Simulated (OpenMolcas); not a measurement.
# CaH (SMILES [CaH]) at UAPF/ANO-S-MB (C-PCM heptane)

What is the adiabatic ionisation energy of CaH at UAPF/ANO-S-MB (C-PCM heptane)? 

The results are computed with OpenMolcas 26.06.

7 further runs of the same task are left out: 7 set aside as unsound or not needed.

## (1) The molecule

CaH: 2 atoms, total charge 0, spin state doublet. SMILES: `[CaH]`. All atoms were displaced at random from a relaxed shape. The run starts from this shape.

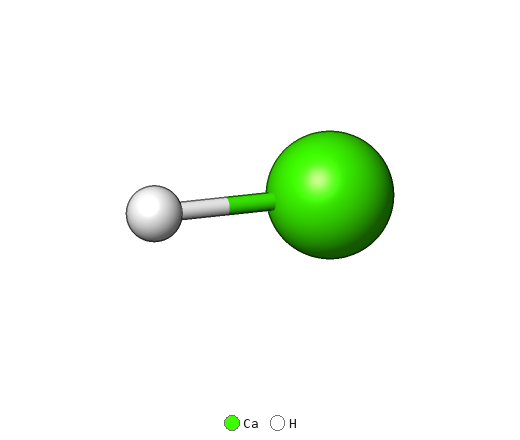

Viewed from a chosen angle; calcium green, hydrogen white.

## (2) A geometry optimisation at UAPF/ANO-S-MB (C-PCM heptane)

File calc.input:

```
* CaH Kohn-Sham DFT
&GATEWAY
Coord
2
bohr
Ca    -0.06151059    -0.03150551     0.00677278
H      0.04920091     0.08323866     3.83709834
Basis=ANO-S-MB
Group=NoSym
RF-Input
PCM-Model
Solvent=heptane
Conductor
End of RF-Input
>>> EXPORT MOLCAS_MAXITER=40
>>> Do While
&SEWARD
&SCF
UHF
Spin=2
KSDFT=HYB_GGA_XC_APF
PrOrbitals=1 1
&SLAPAF
>>> EndDo
```

Command:

```
$ export MOLCAS_MEM=1860
$ pymolcas calc.input > calc.log
```

Log:

```text
--- Start Module: gateway ---
[...]
--- Stop Module: gateway /rc=_RC_ALL_IS_WELL_ ---
[...]
      Basis functions           14
[...]
       Convergence after   9 Iterations
[...]
::    Total KS-DFT energy                            -677.9830832706
[...]
 *              Molecular gradients               *
 **************************************************
  Irreducible representation: a
 ------------------------------------------------------------------------------------------
                              X                       Y                       Z
 ------------------------------------------------------------------------------------------
  CA1               5.23943869980302E-04    5.41589690726305E-04    1.80973367374997E-02
  H2               -5.23943869980295E-04   -5.41589690726298E-04   -1.80973367374997E-02
 ------------------------------------------------------------------------------------------
[...]
--- Start Module: slapaf ---
[...]
 Geometry is converged in   4 iterations to a Minimum Structure
*****************************************************************************************************************
*****************************************************************************************************************
++ Geometry section
********************************************************************************
  Geometrical information of the final structure
********************************************************************************
  NOTE: on convergence the final predicted structure will be printed here.
  This is not identical to the structure printed in the head of the output.
 *********************************************************
[...]
--- Stop Module: slapaf /rc=_RC_INVOKED_OTHER_MODULE_ ---
--- Start Module: last_energy ---
[...]
       Convergence after   2 Iterations
[...]
::    Total KS-DFT energy                            -677.9854249733
[...]
      Total spin, S                                     0.5023254726
[...]
      Total electronic charge=   21.000000
      Total            charge=   -0.000000
[...]
      Dipole Moment (debye):
      Origin of the operator (angstrom)=   -0.0331   -0.0173   -0.0157
                   X= -6.3596E-02               Y= -6.5789E-02               Z= -2.1979E+00           Total=  2.1998E+00
      Quadrupole Moment (debye*angstrom):
[...]
--- Stop Module: last_energy /rc=_RC_ALL_IS_WELL_ ---
[...]
```

Run time: 16 s. Hardware: 1 thread of Arm Neoverse V1, shared host; peak memory 0.37 GiB.

Step by step:

```csv
step,energy from the first frame kept (eV),largest force (eV/Å)
0,0.0000,0.9314
1,-0.0187,0.7694
2,-0.0623,0.1242
3,-0.0637,0.0009
```

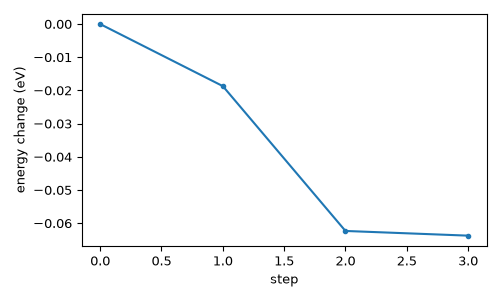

Energy along the run.

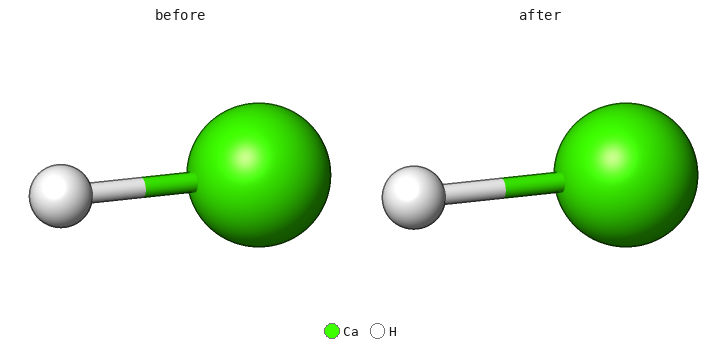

Before and after, at one scale.

After the run. Bond lengths: Ca1–H2 2.174 Å.

## (3) The singlet cation at the same level

File calc.inp:

```
&GATEWAY
 Coord
 2
 bohr
 Ca    -0.06151059    -0.03150551     0.00677278
 H      0.04920091     0.08323866     3.83709834
 Basis = ANO-S-MB
 Group = NoSym
 RF-Input
 PCM-Model
 Solvent=heptane
 Conductor
 End of RF-Input
>>> EXPORT MOLCAS_MAXITER=40
>>> Do While

&SEWARD

&SCF
 Charge = 1
 KSDFT = HYB_GGA_XC_APF
 PrOrbitals = 1 1

&SLAPAF
>>> EndDo
```

Command:

```
$ export MOLCAS_MEM=1860
$ pymolcas calc.inp > calc.log
```

Log:

```text
--- Start Module: gateway ---
[...]
--- Stop Module: gateway /rc=_RC_ALL_IS_WELL_ ---
[...]
      Basis functions           14
[...]
       Convergence after  11 Iterations
[...]
::    Total KS-DFT energy                            -677.7909491391
[...]
 *              Molecular gradients               *
 **************************************************
  Irreducible representation: a
 ------------------------------------------------------------------------------------------
                              X                       Y                       Z
 ------------------------------------------------------------------------------------------
  CA1               2.44817150139263E-04    2.53991980710661E-04    8.47287226097615E-03
  H2               -2.44817150139277E-04   -2.53991980710702E-04   -8.47287226097659E-03
 ------------------------------------------------------------------------------------------
[...]
--- Start Module: slapaf ---
[...]
 Geometry is converged in   4 iterations to a Minimum Structure
*****************************************************************************************************************
*****************************************************************************************************************
++ Geometry section
********************************************************************************
  Geometrical information of the final structure
********************************************************************************
  NOTE: on convergence the final predicted structure will be printed here.
  This is not identical to the structure printed in the head of the output.
 *********************************************************
[...]
--- Stop Module: slapaf /rc=_RC_INVOKED_OTHER_MODULE_ ---
--- Start Module: last_energy ---
[...]
       Convergence after   2 Iterations
[...]
::    Total KS-DFT energy                            -677.7914800451
[...]
      Total spin, S                                     0.0000000000
[...]
      Total electronic charge=   20.000000
      Total            charge=    1.000000
[...]
      Dipole Moment (debye):
      Origin of the operator (angstrom)=   -0.0320   -0.0161    0.0212
                   X= -1.8970E-01               Y= -1.9662E-01               Z= -6.5632E+00           Total=  6.5688E+00
      Center of Charge (angstrom)
[...]
--- Stop Module: last_energy /rc=_RC_ALL_IS_WELL_ ---
[...]
```

It took 14 s on 1 thread of Arm Neoverse V1, shared host; peak memory 0.37 GiB.

Step by step:

```csv
step,energy from the first frame kept (eV),largest force (eV/Å)
0,0.0000,0.4361
1,-0.0041,0.3656
2,-0.0144,0.0280
3,-0.0144,0.0000
```

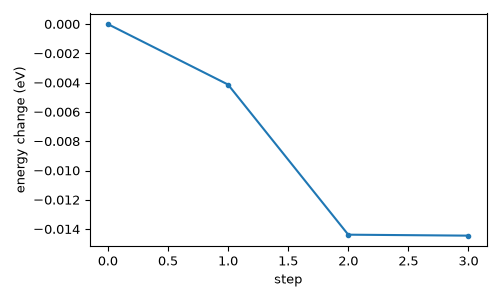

Energy along the run.

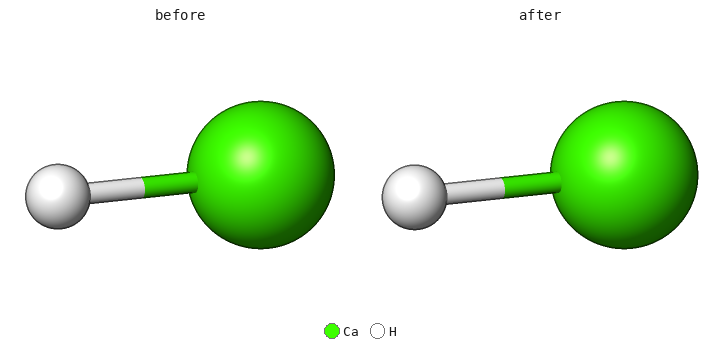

Before and after, at one scale.

After the run. Bond lengths: Ca1–H2 2.097 Å.

## (4) Outcome

Level: UAPF/ANO-S-MB (C-PCM heptane).

| quantity | value |
| --- | --- |
| doublet CaH: total energy at the end | -677.98542 Eh |
| doublet CaH: dipole moment | 2.20 D |
| doublet CaH: HOMO energy (highest over α and β) | -4.25 eV |
| doublet CaH: LUMO energy (lowest over α and β) | -1.90 eV |
| doublet CaH: bond length | 2.174 Å |
| doublet CaH: ⟨S²⟩ | 0.755 |
| singlet cation: total energy at the end | -677.79148 Eh |
| singlet cation: HOMO energy | -9.96 eV |
| singlet cation: LUMO energy | -5.96 eV |
| singlet cation: HOMO–LUMO gap | 4.00 eV |
| singlet cation: bond length | 2.097 Å |
| adiabatic ionisation energy (to the singlet cation, no zero-point term) | 5.278 eV |

**Reading.** The adiabatic ionisation energy (to the singlet cation, no zero-point term) is 5.28 eV (509 kJ/mol). In a minimal basis such a difference can be off by several eV, whatever the method. The optimisation (doublet CaH) took 3 steps and changed the energy by -0.064 eV. The optimisation (singlet cation) took 3 steps and changed the energy by -0.014 eV.
